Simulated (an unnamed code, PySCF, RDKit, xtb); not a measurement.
# Solving CH5AlCl2Si, step by step, part 2 of 3

Given the formula CH5AlCl2Si and nothing else, which arrangement of the atoms is the most stable in the gas at 298.15 K, and what are its properties?

xtb, the unnamed code and PySCF; isolated molecules. The steps go on from the part before.

### Step 7. Ranking at B3LYP-D3(BJ)/def2-SVP

```csv
label,spin,r2SCAN-D4/def2-SVP (kcal/mol),"B3LYP-D3(BJ)/def2-SVP, relaxed (kcal/mol)",time
c226a,singlet,0.0,0.0,37 s
c226b,singlet,0.4,0.6,19 s
c198a,singlet,1.7,1.6,41 s
c083a,singlet,16.6,11.3,42 s
c083b,singlet,19.9,17.2,3 min
```

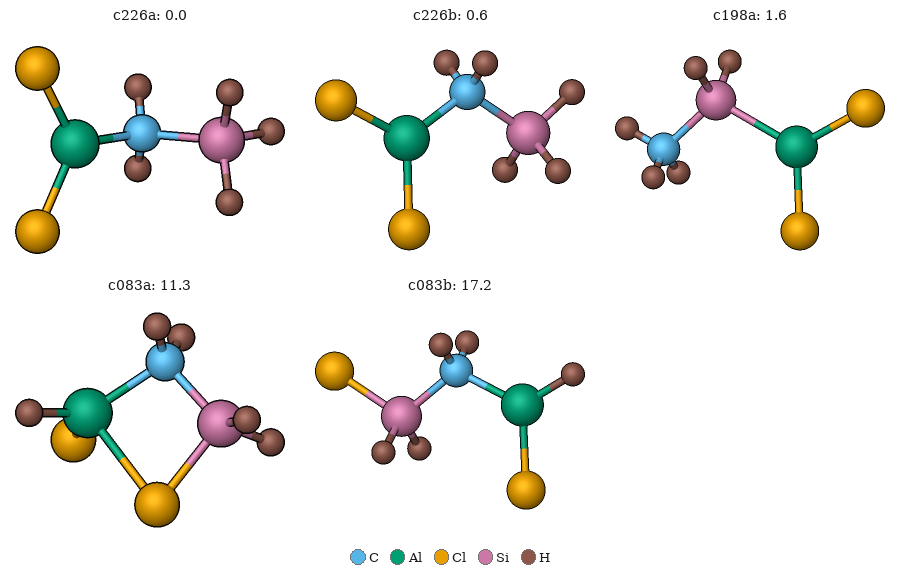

The relaxed structures, with energies at B3LYP-D3(BJ)/def2-SVP in kcal/mol.

### Step 8. Vibrations and thermal terms

The lowest few in one piece go on as finalists (c083a, c083b drop out). Harmonic vibrations at B3LYP-D3(BJ)/def2-SVP test each finalist and give the zero-point energy and the thermal terms. The first, c226a:

The input, input.yaml:

```yaml
crystal:
  periodic: [false, false, false]
  atoms:
    - {symbol: C, position_ang: [-0.226132, 1.822787, -0.045079]}
    - {symbol: Al, position_ang: [-0.431368, -0.020416, -0.581381]}
    - {symbol: Cl, position_ang: [0.805062, -0.877141, -2.050230]}
    - {symbol: Cl, position_ang: [-1.883561, -1.261459, 0.296891]}
    - {symbol: Si, position_ang: [0.987553, 2.098481, 1.374725]}
    - {symbol: H, position_ang: [2.340633, 1.599351, 0.988895]}
    - {symbol: H, position_ang: [0.538884, 1.339445, 2.579493]}
    - {symbol: H, position_ang: [1.096065, 3.542788, 1.733631]}
    - {symbol: H, position_ang: [0.120573, 2.407650, -0.914867]}
    - {symbol: H, position_ang: [-1.211936, 2.214243, 0.261064]}
basis:
  gaussian:
    orbitals: def2-SVP
hamiltonian:
  xc: {name: B3LYP}
  dispersion: d3bj
scf:
  lower_state_search: off
phonons: {}
```

The run is started by

```sh
$ dft run input.yaml --threads 2 --pin off --max-ram 4350MiB --events-out events.jsonl --progress --plain --runs-dir runs
```

The program printed (excerpt; [...] marks lines left out):

```text
Warning: RAYON_NUM_THREADS=2 ignored (pool sized by the plan → 2); use --threads N
Functional definition: B3LYP
  name "B3LYP"
[...]
1121 factors; integrals over basis functions are off by at most 3.5e-4 eV
[...]
mean field -40631.32227422 eV, -1493.1735526783 hartree, gradient 5.7e-6 eV, S^2 0.000000; 0 other end points of the search recorded, 0 dependent functions left out
[...]
Atom 9 at    -1.211936     2.214243     0.261064 Å, force    -0.000132     0.000543    -0.000088 eV/Å
Dipole moment:    -0.050088     0.397467     0.008568 e Å
Vibrations: 14.79 84.37 90.91 155.91 176.79 242.71 409.81 476.09 587.81 593.61 691.09 746.19 747.19 946.22 957.00 959.79 977.99 1006.24 1367.96 2220.17 2220.35 2221.69 3038.88 3106.15 cm⁻¹, zero-point energy 1.490272 eV
Checks for a lower state left out: stability, starts, cluster_reference, orbital_swaps, neighbouring_geometries, increment
```

Run time: 96 s. Hardware: 2 threads of Arm Neoverse V2, shared host.

### Step 9. c226b is a saddle point: moving off it

The lowest mode of c226b is imaginary, 24i cm⁻¹. The structure is pushed 0.25 Å along it and relaxed again.

The input, input.yaml:

```yaml
crystal:
  periodic: [false, false, false]
  atoms:
    - {symbol: C, position_ang: [0.401493, 0.377593, -0.183062]}
    - {symbol: Al, position_ang: [-0.862044, 1.826413, -0.210490]}
    - {symbol: Cl, position_ang: [-2.902046, 1.494629, 0.188426]}
    - {symbol: Cl, position_ang: [-0.276590, 3.821226, -0.628265]}
    - {symbol: Si, position_ang: [-0.223482, -1.282565, 0.488530]}
    - {symbol: H, position_ang: [0.867087, -2.300943, 0.483042]}
    - {symbol: H, position_ang: [-1.349417, -1.782534, -0.379017]}
    - {symbol: H, position_ang: [-0.727575, -1.120942, 1.885708]}
    - {symbol: H, position_ang: [0.788476, 0.243072, -1.230262]}
    - {symbol: H, position_ang: [1.308937, 0.704041, 0.408322]}
basis:
  gaussian:
    orbitals: def2-SVP
hamiltonian:
  xc: {name: B3LYP}
  dispersion: d3bj
relax:
  f_tol: 0.003
scf:
  lower_state_search: "off"
```

The run is started by

```sh
$ dft run input.yaml --threads 2 --pin off --max-ram 4350MiB --events-out events.jsonl --progress --plain --runs-dir runs
```

The program printed (excerpt; [...] marks lines left out):

```text
Warning: RAYON_NUM_THREADS=2 ignored (pool sized by the plan → 2); use --threads N
[...]
[... 2 set-up lines as earlier in the session ...]
[...]
1126 factors; integrals over basis functions are off by at most 3.5e-4 eV
[...]
mean field -40631.26693513 eV, -1493.1715190041 hartree, gradient 8.7e-6 eV, S^2 0.000000; 0 other end points of the search recorded, 0 dependent functions left out
[...]
Atom 6 at    -1.453984    -1.681310     0.451636 Å, force     0.001075    -0.000088    -0.000224 eV/Å
Atom 7 at    -0.010457    -0.690817     2.118554 Å, force    -0.000168    -0.000192    -0.000543 eV/Å
Atom 8 at     0.250030    -0.102883    -1.502675 Å, force     0.000200     0.000339     0.000167 eV/Å
Atom 9 at     1.312900     0.632982    -0.267879 Å, force    -0.000048     0.000218     0.000048 eV/Å
Dipole moment:     0.305902    -0.224689    -0.128898 e Å
Checks for a lower state left out: stability, starts, cluster_reference, orbital_swaps, neighbouring_geometries, increment
```

Run time: 62 s. Hardware: 2 threads of Arm Neoverse V2, shared host.

The energy changes by -0.58 kcal/mol.

### Step 10. Zero-point energy and free-energy terms

At 298.15 K and 1 atm, ideal gas, rigid rotor and harmonic oscillator:

```csv
label,SMILES,spin,point group,lowest mode (cm⁻¹),zero-point (kcal/mol),G − E (kcal/mol)
c226a,[SiH3][CH2][Al]([Cl])[Cl],singlet,Cs,15,34.4,11.7
c198a,C[SiH2][Al]([Cl])[Cl],singlet,Cs,15,35.8,12.8
```

### Step 11. The final energy

Single points at CCSD(T)/def2-SVP + MP2/def2-TZVPP - MP2/def2-SVP on the refined geometries decide the order.

c226a, CCSD(T)/def2-SVP:

The input, input.yaml:

```yaml
crystal:
  periodic: [false, false, false]
  atoms:
    - {symbol: C, position_ang: [-0.226132, 1.822787, -0.045079]}
    - {symbol: Al, position_ang: [-0.431368, -0.020416, -0.581381]}
    - {symbol: Cl, position_ang: [0.805062, -0.877141, -2.050230]}
    - {symbol: Cl, position_ang: [-1.883561, -1.261459, 0.296891]}
    - {symbol: Si, position_ang: [0.987553, 2.098481, 1.374725]}
    - {symbol: H, position_ang: [2.340633, 1.599351, 0.988895]}
    - {symbol: H, position_ang: [0.538884, 1.339445, 2.579493]}
    - {symbol: H, position_ang: [1.096065, 3.542788, 1.733631]}
    - {symbol: H, position_ang: [0.120573, 2.407650, -0.914867]}
    - {symbol: H, position_ang: [-1.211936, 2.214243, 0.261064]}
basis:
  gaussian:
    orbitals: def2-SVP
correlation:
  method: ccsd_t
  frozen_orbitals: {C: 1, Si: 5, Cl: 5, Al: 5, H: 0}
```

The run is started by

```sh
$ dft run input.yaml --threads 2 --pin off --max-ram 4350MiB --events-out events.jsonl --progress --plain --runs-dir runs
```

The program printed (excerpt; [...] marks lines left out):

```text
Warning: RAYON_NUM_THREADS=2 ignored (pool sized by the plan → 2); use --threads N
Functional definition: HF
  name "HF"
[...]
1047 factors; integrals over basis functions are off by at most 1.2e-3 eV
[...]
mean field -40553.42965202 eV, -1490.3110516100 hartree, gradient 3.3e-6 eV, S^2 0.000000; 0 other end points of the search recorded, 0 dependent functions left out
21 core orbitals not correlated: weight in the atoms' cores, before any rotation towards them, 1.000 or more for the frozen orbitals, at most 0.000 for the correlated occupied ones
reference -40553.42965202 eV, -1490.3110516100 hartree; 15, 15 occupied and 75, 75 virtual orbitals, 1047 factors
second order -15.35150528 eV of doubles, -0.00000000 eV of singles
cycle   1  -16.57177600 eV  change    -1.2e0 eV  update   8.4e-2
[...]
cycle   8  -17.03977183 eV  change   -1.8e-5 eV  update   2.4e-5
perturbative correction -0.41730892 eV, -0.0153358199 hartree
Total energy: -40570.88673278 eV, -1490.9525874948 hartree
```

Wall time 5.7 s (2 threads of Arm Neoverse V2, shared host).

### Step 12. c226a at MP2/def2-TZVPP

The input, input.yaml:

```yaml
crystal:
  periodic: [false, false, false]
  atoms:
    - symbol: C
      position_ang: [-0.226132, 1.822787, -0.045079]
    - symbol: Al
      position_ang: [-0.431368, -0.020416, -0.581381]
    - symbol: Cl
      position_ang: [0.805062, -0.877141, -2.050230]
    - symbol: Cl
      position_ang: [-1.883561, -1.261459, 0.296891]
    - symbol: Si
      position_ang: [0.987553, 2.098481, 1.374725]
    - symbol: H
      position_ang: [2.340633, 1.599351, 0.988895]
    - symbol: H
      position_ang: [0.538884, 1.339445, 2.579493]
    - symbol: H
      position_ang: [1.096065, 3.542788, 1.733631]
    - symbol: H
      position_ang: [0.120573, 2.407650, -0.914867]
    - symbol: H
      position_ang: [-1.211936, 2.214243, 0.261064]
basis:
  gaussian:
    orbitals: def2-TZVPP
correlation:
  method: mp2
  frozen_orbitals: {C: 1, Si: 5, Cl: 5, Al: 5, H: 0}
```

The run is started by

```sh
$ dft run input.yaml --threads 2 --pin off --max-ram 4350MiB --events-out events.jsonl --progress --plain --runs-dir runs
```

The program printed (excerpt; [...] marks lines left out):

```text
Warning: RAYON_NUM_THREADS=2 ignored (pool sized by the plan → 2); use --threads N
[... 2 set-up lines as earlier in the session ...]
[...]
1556 factors; integrals over basis functions are off by at most 8.3e-4 eV
[...]
mean field -40568.27558849 eV, -1490.8566297121 hartree, gradient 2.7e-6 eV, S^2 0.000000; 0 other end points of the search recorded, 0 dependent functions left out
21 core orbitals not correlated: weight in the atoms' cores, before any rotation towards them, 1.000 or more for the frozen orbitals, at most 0.000 for the correlated occupied ones
reference -40568.27558849 eV, -1490.8566297121 hartree; 15, 15 occupied and 233, 233 virtual orbitals, 1556 factors
second order -20.38713960 eV of doubles, -0.00000000 eV of singles
Total energy: -40588.66272809 eV, -1491.6058432734 hartree
```

Run time: 5.7 s. Hardware: 2 threads of Arm Neoverse V2, shared host; peak memory 0.68 GiB.

### Step 13. c198a at CCSD(T)/def2-SVP

The input, input.yaml:

```yaml
crystal:
  periodic: [false, false, false]
  atoms:
    - {symbol: C, position_ang: [-0.745063, -2.865642, -1.593777]}
    - {symbol: Al, position_ang: [-0.622455, 0.545168, -2.634214]}
    - {symbol: Cl, position_ang: [-1.674236, 0.046179, -4.397592]}
    - {symbol: Cl, position_ang: [-0.092272, 2.573596, -2.401513]}
    - {symbol: Si, position_ang: [-0.091323, -1.188672, -1.010326]}
    - {symbol: H, position_ang: [-0.296579, -3.142144, -2.560578]}
    - {symbol: H, position_ang: [-0.509164, -3.655560, -0.863412]}
    - {symbol: H, position_ang: [-1.837468, -2.831547, -1.726985]}
    - {symbol: H, position_ang: [-0.691444, -0.817267, 0.308935]}
    - {symbol: H, position_ang: [1.391927, -1.236660, -0.820151]}
basis:
  gaussian:
    orbitals: def2-SVP
correlation:
  method: ccsd_t
  frozen_orbitals: {C: 1, Si: 5, Cl: 5, Al: 5, H: 0}
```

The run is started by

```sh
$ dft run input.yaml --threads 2 --pin off --max-ram 4350MiB --events-out events.jsonl --progress --plain --runs-dir runs
```

The program printed (excerpt; [...] marks lines left out):

```text
Warning: RAYON_NUM_THREADS=2 ignored (pool sized by the plan → 2); use --threads N
[... 2 set-up lines as earlier in the session ...]
[...]
1048 factors; integrals over basis functions are off by at most 1.2e-3 eV
[...]
mean field -40553.29706540 eV, -1490.3061791415 hartree, gradient 3.1e-6 eV, S^2 0.000000; 0 other end points of the search recorded, 0 dependent functions left out
21 core orbitals not correlated: weight in the atoms' cores, before any rotation towards them, 1.000 or more for the frozen orbitals, at most 0.000 for the correlated occupied ones
reference -40553.29706540 eV, -1490.3061791415 hartree; 15, 15 occupied and 75, 75 virtual orbitals, 1048 factors
second order -15.29873972 eV of doubles, -0.00000000 eV of singles
cycle   1  -16.58151464 eV  change    -1.3e0 eV  update   8.7e-2
[...]
cycle   8  -17.05743374 eV  change   -1.7e-5 eV  update   2.8e-5
perturbative correction -0.41909497 eV, -0.0154014560 hartree
Total energy: -40570.77359411 eV, -1490.9484297256 hartree
```

Wall time 5.7 s (2 threads of Arm Neoverse V2, shared host).

### Step 14. Free energies and the winner

Energies in kcal/mol from c226a; G adds the thermal terms to the CCSD(T)/def2-SVP + MP2/def2-TZVPP - MP2/def2-SVP energy. The columns left of the relaxed level are at the tight-binding geometries.

```csv
label,SMILES,spin,GFN2-xTB,HF/STO-3G,r2SCAN-D4/def2-SVP,B3LYP-D3(BJ)/def2-SVP,HF/def2-SVP,MP2/def2-SVP,CCSD(T)/def2-SVP + MP2/def2-TZVPP - MP2/def2-SVP,G,share at equilibrium,T1
c226a,[SiH3][CH2][Al]([Cl])[Cl],singlet,0.0,0.0,0.0,0.0,0.0,0.0,0.0,0.0,99.8 %,0.010
c198a,C[SiH2][Al]([Cl])[Cl],singlet,-2.9,0.5,1.7,1.6,3.1,4.3,2.5,3.6,0.2 %,0.010
```

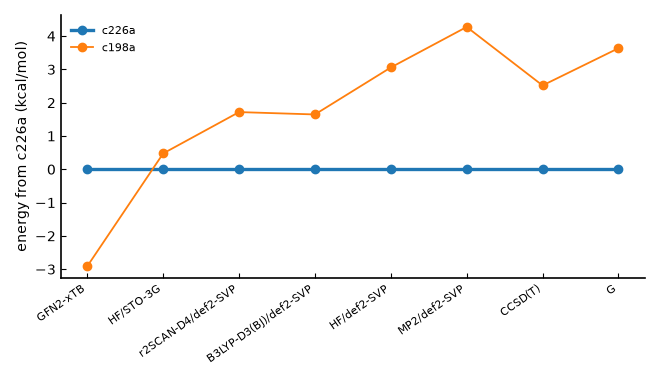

The finalists at each level, measured from c226a.

Lowest found: c226a, `[SiH3][CH2][Al]([Cl])[Cl]`, a singlet of point group Cs. Bond lengths: C1–Al2 1.931 Å, Al2–Cl3 2.102 Å, Al2–Cl4 2.102 Å, C1–Si5 1.888 Å, Si5–H6 1.493 Å, Si5–H7 1.493 Å, Si5–H8 1.492 Å, C1–H9 1.104 Å, C1–H10 1.104 Å. Some angles: C1–Al2–Cl3 121.4°, C1–Al2–Cl4 121.4°, Cl3–Al2–Cl4 117.2°, Al2–C1–Si5 114.6°, Al2–C1–H9 108.7°, Al2–C1–H10 108.7°, Si5–C1–H9 108.3°, Si5–C1–H10 108.3°, C1–Si5–H6 109.8°, C1–Si5–H7 109.8°.

```xyz
10

C    -0.2261    1.8228   -0.0451
Al   -0.4314   -0.0204   -0.5814
Cl    0.8051   -0.8771   -2.0502
Cl   -1.8836   -1.2615    0.2969
Si    0.9876    2.0985    1.3747
H     2.3406    1.5994    0.9889
H     0.5389    1.3394    2.5795
H     1.0961    3.5428    1.7336
H     0.1206    2.4076   -0.9149
H    -1.2119    2.2142    0.2611
```

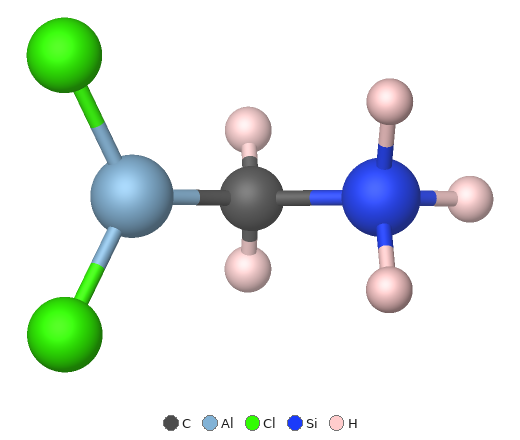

The lowest structure found, seen from a chosen angle (carbon dark grey, aluminium light blue, chlorine green, silicon blue, hydrogen pink).

### Step 15. Density, orbitals and dipole (PBE0/def2-TZVPD)

The input, input.yaml:

```yaml
crystal:
  periodic: [false, false, false]
  atoms:
    - {symbol: C, position_ang: [-0.226132, 1.822787, -0.045079]}
    - {symbol: Al, position_ang: [-0.431368, -0.020416, -0.581381]}
    - {symbol: Cl, position_ang: [0.805062, -0.877141, -2.050230]}
    - {symbol: Cl, position_ang: [-1.883561, -1.261459, 0.296891]}
    - {symbol: Si, position_ang: [0.987553, 2.098481, 1.374725]}
    - {symbol: H, position_ang: [2.340633, 1.599351, 0.988895]}
    - {symbol: H, position_ang: [0.538884, 1.339445, 2.579493]}
    - {symbol: H, position_ang: [1.096065, 3.542788, 1.733631]}
    - {symbol: H, position_ang: [0.120573, 2.407650, -0.914867]}
    - {symbol: H, position_ang: [-1.211936, 2.214243, 0.261064]}
basis:
  gaussian: {orbitals: def2-TZVPD}
hamiltonian: {xc: pbe0}
output: {forces: true, orbitals: {seedname: orbitals}}
```

The run is started by

```sh
$ dft run input.yaml --threads 2 --pin off --max-ram 4350MiB --events-out events.jsonl --progress --plain --runs-dir runs
```

The program printed (excerpt; [...] marks lines left out):

```text
Warning: RAYON_NUM_THREADS=2 ignored (pool sized by the plan → 2); use --threads N
Functional definition: PBE0
  name "PBE0"
[...]
1635 factors; their error is unknown
[...]
mean field -40628.29115878 eV, -1493.0621612401 hartree, gradient 1.5e-5 eV, S^2 0.000000; 0 other end points of the search recorded, 0 dependent functions left out
[...]
reference -40628.29121294 eV, -1493.0621632308 hartree; 36, 36 occupied and 224, 224 virtual orbitals, 1635 factors
[...]
Atom 5 at     2.340633     1.599351     0.988895 Å, force    -0.082286     0.036499     0.024030 eV/Å
Atom 6 at     0.538884     1.339445     2.579493 Å, force     0.026836     0.052204    -0.072355 eV/Å
Atom 7 at     1.096065     3.542788     1.733631 Å, force    -0.012976    -0.092513    -0.029520 eV/Å
Atom 8 at     0.120573     2.407650    -0.914867 Å, force    -0.080438    -0.150232     0.217557 eV/Å
Atom 9 at    -1.211936     2.214243     0.261064 Å, force     0.247252    -0.102836    -0.071284 eV/Å
Dipole moment:    -0.047752     0.423961     0.015551 e Å
```

It took 11 s on 2 threads of Arm Neoverse V2, shared host; peak memory 0.95 GiB.

[end of part 2 of 3]
